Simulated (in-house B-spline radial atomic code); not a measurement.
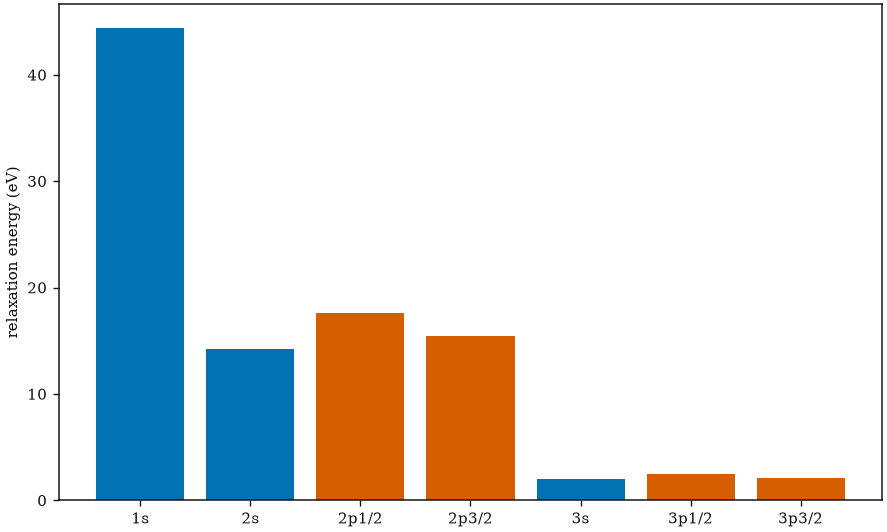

The Hf⁴⁸⁺ ion in the configuration [Ar] 3d6 (open shells shared over both j by 2j + 1). The calculation used an in-house B-spline radial code at this level: Dirac-Hartree-Fock, average of configuration, Fermi nucleus, basis-set limit. One electron is taken from each of the shells shown in turn, and the ion is relaxed; bars are coloured by l. The plot shows the relaxation energy, Koopmans' value −ε less the difference of self-consistent energies.

Q: Which hole relaxes most, and what are the binding energies?

A: Among the shells shown the largest bar is that of 1s. 1s: −ε = 68.59 keV, relaxed 68.54 keV, relaxation 44.4 eV; 2s: −ε = 14.14 keV, relaxed 14.12 keV, relaxation 14.3 eV; 2p1/2: −ε = 13.62 keV, relaxed 13.60 keV, relaxation 17.6 eV; 2p3/2: −ε = 12.41 keV, relaxed 12.40 keV, relaxation 15.4 eV; 3s: −ε = 5142 eV, relaxed 5140 eV, relaxation 2.04 eV; 3p1/2: −ε = 4922 eV, relaxed 4919 eV, relaxation 2.49 eV; 3p3/2: −ε = 4634 eV, relaxed 4632 eV, relaxation 2.08 eV.

Cost: 8 timed runs behind this took 0.35 to 0.58 s of wall time each (median 0.36 s), on one thread (processor not recorded).
